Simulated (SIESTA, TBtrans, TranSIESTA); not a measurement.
# Transport through 5 atomic layers of Ge(001), Ge-terminated, between Au(100) leads (relaxed at zero bias, lead layers held), part 3 of 5

Aim: how much does the transmission of 5 atomic layers of Ge(001), Ge-terminated, between Au(100) leads (relaxed at zero bias, lead layers held) hang on the level of theory, and what does each level cost? The current runs along the third cell vector; the first and last atoms are layers of the leads.

SIESTA 5.4.2, TranSIESTA 5.4.2 and TBtrans 5.4.2; PBE, numerical atomic orbitals (DZP), PseudoDojo norm-conserving files converted to PSML; other levels are named step by step (the session's first sound run).

So far. Step 2 (Relaxing the channel): The path lists 13 of the run's 14 geometries; the energy of the last one is missing from the table. From the first geometry to the last the energy changes by -0.280 eV. Step 3 (One principal layer of the lead): SIESTA lists orbital radii in bohr. The longest on the lead's atoms, 6.13 bohr, is 3.24 Å, so two such orbitals overlap up to 6.49 Å; the nearest atoms of layers two apart are 10.63 Å apart.

## Step 4: The junction at zero bias, case PBE, DZP

This step: PBE, numerical atomic orbitals (DZP), PseudoDojo norm-conserving files converted to PSML; open system by non-equilibrium Green functions (TranSIESTA 5.4.2).

System of this step: 5 atomic layers of Ge(001), Ge-terminated, between Au(100) leads as built, then relaxed. The cell holds 31 atoms: 26 Au and 5 Ge. Cell: a = 4.170 Å, b = 4.170 Å, c = 33.895 Å, α = 90.0°, β = 90.0°, γ = 90.0°. Regions: left electrode layer, 8 atoms (8 Au); scattering region, 15 atoms (10 Au and 5 Ge); right electrode layer, 8 atoms (8 Au). The structure's axis is c.

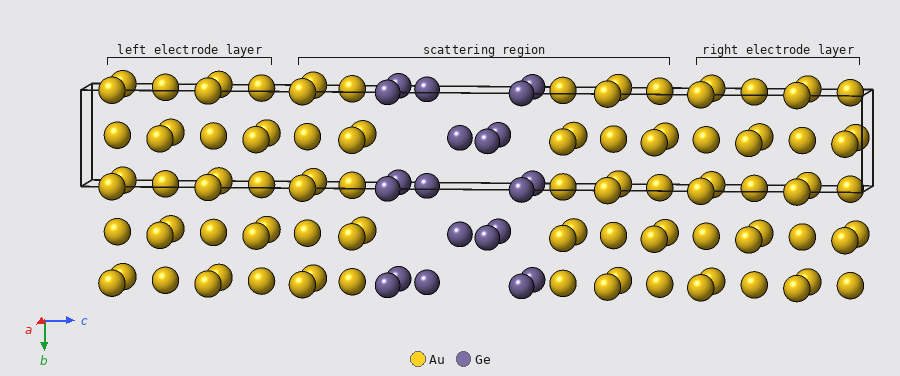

The cell of this step (gold yellow, germanium purple). 1×2×1 cells are drawn. Some periodic images of atoms are drawn too.

The scattering region is made self-consistent with the leads attached; the density comes from a contour in the complex plane, and the charge is free to flow in or out.

File DEV.fdf:

```
SystemLabel DEV
NumberOfAtoms 31
NumberOfSpecies 2
%block ChemicalSpeciesLabel
  1 79 Au
  2 32 Ge
%endblock ChemicalSpeciesLabel
LatticeConstant 1.0 Ang
%block LatticeVectors
  4.170000 0.000000 0.000000
  0.000000 4.170000 0.000000
  0.000000 0.000000 33.895206
%endblock LatticeVectors
AtomicCoordinatesFormat Ang
%block AtomicCoordinatesAndAtomicSpecies
  0.000000 0.000000 1.042500 1
  2.085000 2.085000 1.042500 1
  2.085000 0.000000 3.127500 1
  0.000000 2.085000 3.127500 1
  0.000000 0.000000 5.212500 1
  2.085000 2.085000 5.212500 1
  2.085000 0.000000 7.297500 1
  0.000000 2.085000 7.297500 1
  -0.000000 -0.000000 9.309218 1
  2.085000 2.085000 9.289566 1
  2.085000 0.000000 11.233937 1
  -0.000000 2.085000 11.454477 1
  0.000000 0.000000 13.006422 2
  2.085000 -0.000000 14.480482 2
  2.085000 2.085000 15.906889 2
  0.000000 2.085000 17.335949 2
  0.000000 0.000000 18.818758 2
  2.085000 0.000000 20.378970 1
  -0.000000 2.085000 20.611392 1
  0.000000 0.000000 22.548599 1
  2.085000 2.085000 22.572477 1
  2.085000 -0.000000 24.578818 1
  -0.000000 2.085000 24.578402 1
  0.000000 0.000000 26.597706 1
  2.085000 2.085000 26.597706 1
  2.085000 0.000000 28.682706 1
  0.000000 2.085000 28.682706 1
  0.000000 0.000000 30.767706 1
  2.085000 2.085000 30.767706 1
  2.085000 0.000000 32.852706 1
  0.000000 2.085000 32.852706 1
%endblock AtomicCoordinatesAndAtomicSpecies
XC.Functional GGA
XC.Authors PBE
PAO.BasisSize DZP
PAO.EnergyShift 0.01 Ry
PAO.SplitNorm 0.15
Mesh.Cutoff 300 Ry
ElectronicTemperature 300 K
Spin non-polarized
MaxSCFIterations 200
SCF.MustConverge true
SCF.DM.Tolerance 0.002
SCF.H.Tolerance 0.03 eV
TS.SCF.DM.Tolerance 0.0001
TS.SCF.H.Tolerance 2.205e-04 Ry
SCF.Mixer.Method Pulay
SCF.Mixer.Weight 0.05
SCF.Mixer.History 10
WriteMullikenPop 1
%block kgrid.MonkhorstPack
  6 0 0 0.0
  0 6 0 0.0
  0 0 2 0.0
%endblock kgrid.MonkhorstPack
%block TS.Elecs
  Left
  Right
%endblock TS.Elecs
%block TS.Elec.Left
  HS ELEC.TSHS
  DM-init bulk
  chemical-potential Left
  semi-inf-direction -A3
  electrode-position 1
  bulk true
  Eta 0.0001 eV
  Out-of-core true
  tbt.Out-of-core false
%endblock TS.Elec.Left
%block TS.Elec.Right
  HS ELEC.TSHS
  DM-init bulk
  chemical-potential Right
  semi-inf-direction +A3
  electrode-position end -1
  bulk true
  Eta 0.0001 eV
  Out-of-core true
  tbt.Out-of-core false
%endblock TS.Elec.Right
%block TS.ChemPots
  Left
  Right
%endblock TS.ChemPots
%block TS.ChemPot.Left
  mu V/2
  contour.eq
    begin
      C-Left
      T-Left
    end
%endblock TS.ChemPot.Left
%block TS.Contour.C-Left
  part circle
  from -130.0 eV + V/2 to -10 kT + V/2
  points 40
  method g-legendre
%endblock TS.Contour.C-Left
%block TS.Contour.T-Left
  part tail
  from prev to inf
  points 10
  method g-fermi
%endblock TS.Contour.T-Left
%block TS.ChemPot.Right
  mu -V/2
  contour.eq
    begin
      C-Right
      T-Right
    end
%endblock TS.ChemPot.Right
%block TS.Contour.C-Right
  part circle
  from -130.0 eV - V/2 to -10 kT - V/2
  points 40
  method g-legendre
%endblock TS.Contour.C-Right
%block TS.Contour.T-Right
  part tail
  from prev to inf
  points 10
  method g-fermi
%endblock TS.Contour.T-Right
TS.Elecs.Neglect.Principal true
TS.Contours.Eq.Pole 2.5 eV
%block TS.Contours.nEq
  neq
%endblock TS.Contours.nEq
%block TS.Contour.nEq.neq
  part line
  from -|V|/2 - 5 kT to |V|/2 + 5 kT
  delta 0.02 eV
  method mid-rule
%endblock TS.Contour.nEq.neq
Diag.ParallelOverK true
SaveElectrostaticPotential true
DM.UseSaveDM true
SolutionMethod transiesta
TS.Voltage 0 eV
TS.SCF.dQ.Converge false
TS.Contours.nEq.Eta 0.005 eV
```

The run is started by

```console
$ OMP_NUM_THREADS=1 mpirun -n 4 siesta DEV.fdf > dzp.scf0.out
```

Output:

```text
[set-up: chosen lines alone; mixer, timer, moment and ruler lines and repeats of a warning are left out throughout]
                           *  WELCOME TO SIESTA  *
reinit: Reading from file DEV.fdf
reinit: System Label: DEV
Semicore shell(s) with  8 electrons included in the valence for Au
Semicore shell(s) with 10 electrons included in the valence for Ge
# WARNING: This information might be incomplete!
siesta: System type = bulk
initatomlists: Number of atoms, orbitals, and projectors:     31   584   740
redata: Spin configuration                          = none
redata: Mesh Cutoff                                 =   300.0000 Ry
redata: Max. number of SCF Iter                     =      200
Total number of electrons:   564.000000
siesta: k-grid: Number of k-points = 46
Electrode: Left has very few k-points in the semi-infinite direction, at least 20 is recommended.
ts: Voltage                                         =    0.0000 Volts
ts: Electronic temperature                          =  300.000000 K
ts: Solution method                                 =    BTD
ts:           >> Electrodes <<
ts: >> Left
ts:   Semi-infinite direction for electrode         = negative wrt. E3
ts:   Chemical shift                                =    0.000000 eV
ts:   Electronic temperature                        =  300.000000 K
ts:   Bulk H, S in electrode region                 =    T
ts: >> Right
ts:   Semi-infinite direction for electrode         = positive wrt. E3
ts:   Chemical shift                                =    0.000000 eV
ts:   Electronic temperature                        =  300.000000 K
ts:   Bulk H, S in electrode region                 =    T
ts:            >> Residual contour <<
ts:    Number of poles                              =   16
ts:          >> Equilibrium contour <<
 Left principal cell is perfect!
 Right principal cell is perfect!
Attempting to read DM, EDM from TSDE file... Failed...
Attempting to read DM from file... Failed...
transiesta: Initialization run using siesta
InitMesh: MESH = 48 x 48 x 360 = 829440
InitMesh: Mesh cutoff (required, used) =   300.000   311.767 Ry
[...]
iscf     Eharris(eV)        E_KS(eV)     FreeEng(eV)     dDmax    Ef(eV) dHmax(eV)
   scf:    1  -114172.358402  -116025.989018  -116026.015059  1.755195 -0.023349316.623282
   scf:    2   -66070.133400  -101799.686137  -101799.725679  9.899247  6.873523**********
   scf:    3  -119016.058634  -116798.053366  -116798.088700  9.928973  0.272417110.695029
   scf:    4  -116941.925258  -116908.333580  -116908.362086  0.246588  0.087119 26.495984
   scf:    5  -116917.192588  -116914.585781  -116914.610649  0.130608 -0.049300 38.079188
   scf:    6  -116920.091331  -116918.871127  -116918.895785  0.062227 -0.117856 37.943486
   scf:    7  -116971.618917  -116951.269687  -116951.289704  0.403345 -1.485534 23.680282
   scf:    8  -116967.186970  -116964.070961  -116964.089760  0.286920 -2.064905  6.020085
   scf:    9  -116964.490001  -116964.349860  -116964.368592  0.022810 -2.129283  2.257702
   scf:   10  -116964.538824  -116964.516663  -116964.535722  0.019817 -2.191195  1.844963
   scf:   11  -116964.377160  -116964.514202  -116964.533367  0.015944 -2.235849  1.522368
   scf:   12  -116964.493855  -116964.573609  -116964.592596  0.022926 -2.211562  1.861831
   scf:   13  -116964.393039  -116964.553523  -116964.572956  0.014451 -2.249501  2.469490
   scf:   14  -116964.527185  -116964.592246  -116964.611415  0.012129 -2.229749  1.170840
   scf:   15  -116964.600286  -116964.604061  -116964.623347  0.006361 -2.243324  0.196914
   scf:   16  -116964.604582  -116964.604700  -116964.623959  0.003467 -2.247004  0.096005
   scf:   17  -116964.604860  -116964.604807  -116964.624069  0.000554 -2.248234  0.037459
   scf:   18  -116964.604998  -116964.604911  -116964.624159  0.001402 -2.251021  0.020569
SCF Convergence by DM+H criterion
max |DM_out - DM_in|         :     0.0014021385
max |H_out - H_in|      (eV) :     0.0205691138
SCF cycle converged after 18 iterations
[...]
*  WELCOME TO TRANSIESTA  *
[...]
transiesta: Initializing bulk DM in electrodes.
[...]
transiesta: Charge distribution, target =    564.00000
Total charge                  [Q]  :    564.02770
Device                        [D]  :    258.86491
Left                          [E1] :   150.85302
Left                 / device [C1] :     1.15335
Right                         [E2] :   150.85302
Right                / device [C2] :     1.15641
Other                         [O]  :      1.14698
Excess charge                [dQ]  :  2.76970E-02
ts-q:         D        E1        C1        E2        C2         dQ
ts-q:   259.528   150.853     1.490   150.853     1.477  0.135E+01
[...]
iscf     Eharris(eV)        E_KS(eV)     FreeEng(eV)     dDmax    Ef(eV) dHmax(eV)
ts-scf:    1  -136521.485155  -136520.448130  -136520.448130  0.277792 -2.251021 11.970893
ts-q:   258.345   150.853     1.167   150.853     1.200 -0.435E+00
ts-scf:    2  -136477.906682  -136506.272204  -136506.272204  0.388770 -2.251021  9.922946
ts-q:   259.003   150.853     1.303   150.853     1.244  0.403E+00
[... further lines left out ...]
ts-q:   258.801   150.853     1.100   150.853     1.131 -0.115E+00
ts-scf:    8  -136503.726934  -136507.040365  -136507.040365  0.040308 -2.251021  2.496374
ts-q:   258.869   150.853     1.162   150.853     1.172  0.547E-01
ts-scf:    9  -136511.438872  -136509.270353  -136509.270353  0.030923 -2.251021  0.281377
ts-q:   258.715   150.853     0.995   150.853     1.059 -0.379E+00
ts-scf:   10  -136496.390355  -136503.423368  -136503.423368  0.072371 -2.251021  5.641758
ts-q:   258.775   150.853     1.073   150.853     1.109 -0.191E+00
ts-scf:   11  -136509.289733  -136506.335350  -136506.335350  0.027664 -2.251021  3.190461
ts-q:   258.803   150.853     1.106   150.853     1.151 -0.869E-01
ts-scf:   12  -136509.702772  -136508.006212  -136508.006212  0.017142 -2.251021  2.736765
ts-q:   258.854   150.853     1.159   150.853     1.169  0.350E-01
ts-scf:   13  -136511.228736  -136509.646696  -136509.646696  0.027953 -2.251021  0.377732
ts-q:   258.861   150.853     1.166   150.853     1.174  0.541E-01
ts-scf:   14  -136510.149634  -136509.897031  -136509.897031  0.003388 -2.251021  0.155955
ts-q:   258.865   150.853     1.170   150.853     1.176  0.633E-01
ts-scf:   15  -136510.150275  -136510.023146  -136510.023146  0.002000 -2.251021  0.010070
ts-q:   258.865   150.853     1.170   150.853     1.176  0.628E-01
ts-scf:   16  -136510.013777  -136510.018494  -136510.018494  0.000099 -2.251021  0.003681
ts-q:   258.865   150.853     1.169   150.853     1.175  0.624E-01
ts-scf:   17  -136510.000606  -136510.009589  -136510.009589  0.000103 -2.251021  0.004938
ts-q:   258.865   150.853     1.169   150.853     1.175  0.628E-01
ts-scf:   18  -136510.018482  -136510.014002  -136510.014002  0.000159 -2.251021  0.003711
ts-q:   258.865   150.853     1.169   150.853     1.175  0.625E-01
ts-scf:   19  -136510.004559  -136510.009300  -136510.009300  0.000037 -2.251021  0.000748
SCF Convergence by DM+H criterion
max |DM_out - DM_in|         :     0.0000367844
max |H_out - H_in|      (eV) :     0.0007476026
     Q(TS) - Q(dev)          :     0.0625497138
SCF cycle converged after 19 iterations
[...]
siesta: E_KS(eV) =          -116964.3847
[...]
Max    2.413588    constrained
[...]
Max    2.413588    constrained
[...]
transiesta: Charge distribution, target =    564.00000
Total charge                  [Q]  :    564.06255
Device                        [D]  :    258.86503
Left                          [E1] :   150.85302
Left                 / device [C1] :     1.16917
Right                         [E2] :   150.85302
Right                / device [C2] :     1.17533
Other                         [O]  :      1.14698
Excess charge                [dQ]  :  6.25497E-02
[...]
siesta: Final energy (eV):
siesta:  Band Struct. =  -18083.321728
siesta:       Kinetic =   39171.901081
siesta:       Hartree =   56209.805158
siesta:         Edftu =       0.000000
siesta:       Eso     =       0.000000
siesta:    Ext. field =       0.000000
siesta:         Exch. =  -20157.891823
siesta:         Corr. =   -1229.388226
siesta:     Bulk bias =       0.000000
siesta:   Exch.-corr. =  -21387.280049
siesta:  Ion-electron = -154477.200877
siesta:       Ion-ion =  -36481.610010
siesta:       Ekinion =       0.000000
siesta: D3 dispersion =       0.000000
siesta:         Total = -116964.384697
ts:         E-dN  =       0.000000
ts:     Band Stru =   -7908.370818
ts:       Kinetic =   20705.212529
ts:      Ion-elec = -155556.136928
ts:         Total = -136510.009300
siesta:         Fermi =      -2.251021
siesta: Atomic forces (eV/Ang):
siesta:      1   -0.000000   -0.000000   -0.005953
siesta:      2    0.000000    0.000000   -0.005963
siesta:      3   -0.000000    0.000000   -0.020636
siesta:      4    0.000000   -0.000000   -0.020639
siesta:      5   -0.000000    0.000000   -0.097324
siesta:      6   -0.000000    0.000000   -0.031109
siesta:      7   -0.000000    0.000000    2.043721
siesta:      8    0.000000   -0.000000    1.973486
siesta:      9    0.000000    0.000000   -2.162136
siesta:     10   -0.000000   -0.000001   -2.413588
siesta:     11    0.000001    0.000004   -0.058349
siesta:     12   -0.000001    0.000003   -0.060297
siesta:     13   -0.000000   -0.000002    0.009775
siesta:     14    0.000000   -0.000003    0.018156
siesta:     15    0.000000   -0.000007    0.023191
siesta:     16   -0.000000    0.000001    0.029742
siesta:     17    0.000001    0.000000    0.024746
siesta:     18   -0.000000    0.000003    0.038910
siesta:     19   -0.000001    0.000003   -0.009180
siesta:     20    0.000000   -0.000000    0.069681
siesta:     21   -0.000000   -0.000001    0.066247
siesta:     22    0.000000    0.000000    1.836326
siesta:     23    0.000000    0.000000    1.806879
siesta:     24   -0.000000    0.000000   -1.617145
siesta:     25    0.000000   -0.000000   -1.610290
siesta:     26   -0.000000    0.000000    0.044691
siesta:     27   -0.000000    0.000000    0.073819
siesta:     28    0.000000    0.000000    0.020772
siesta:     29   -0.000000    0.000000    0.020770
siesta:     30   -0.000000    0.000000    0.006042
siesta:     31    0.000000    0.000000    0.006041
siesta: ----------------------------------------
siesta:    Tot    0.000000    0.000000    0.000385
[...]
WARNING: BASIS_ENTHALPY and BASIS_HARRIS_ENTHALPY files are deprecated. They will be removed in future releases.
[...]
Mulliken Atomic Populations:
Atom #   charge [q] valence [e]  Species
     1     0.000000   19.000000  Au
     2     0.000000   19.000000  Au
     3    -0.000000   19.000000  Au
     4     0.000000   19.000000  Au
     5     0.000841   18.999159  Au
     6    -0.000192   19.000192  Au
     7     0.000665   18.999335  Au
     8    -0.012410   19.012410  Au
     9     0.007170   18.992830  Au
    10    -0.078925   19.078925  Au
    11     0.177819   18.822181  Au
    12     0.408543   18.591457  Au
    13    -0.633513   14.633513  Ge
    14     0.099413   13.900587  Ge
    15     0.003562   13.996438  Ge
    16     0.096080   13.903920  Ge
    17    -0.624078   14.624078  Ge
    18     0.404592   18.595408  Au
    19     0.170792   18.829208  Au
    20     0.001998   18.998002  Au
    21    -0.068330   19.068330  Au
    22    -0.003355   19.003355  Au
    23     0.000952   18.999048  Au
    24    -0.007263   19.007263  Au
    25    -0.007498   19.007498  Au
    26     0.000080   18.999920  Au
    27     0.000508   18.999492  Au
    28    -0.000000   19.000000  Au
    29     0.000000   19.000000  Au
    30    -0.000000   19.000000  Au
    31    -0.000000   19.000000  Au
--------------------
 Total    -0.062550
[...]
Job completed
Job completed
```

Wall time 7.8 min (4 MPI ranks of Arm Neoverse V1, shared host); peak memory 1.2 GiB.

This step gave:

* orbitals: 584
* excess charge of the open region: 0.0625 e

The open region is not held to a fixed charge; it ends 0.062 electron over neutrality, which can shift levels.

(Part 3 of 5 ends here.)

[Logs are printed without paths, hosts, clocks, repeated set-up lines and the standing remarks that a program may print on its own settings, such as how far it seeks lower states.]

[Hosts, paths, dates, database ids (printed as entryN), source tags and the programs' standing remarks are cut or masked in the printed files.]

[The hand estimate by Mott's formula is printed only where it lies within 25 % of the full integral.]
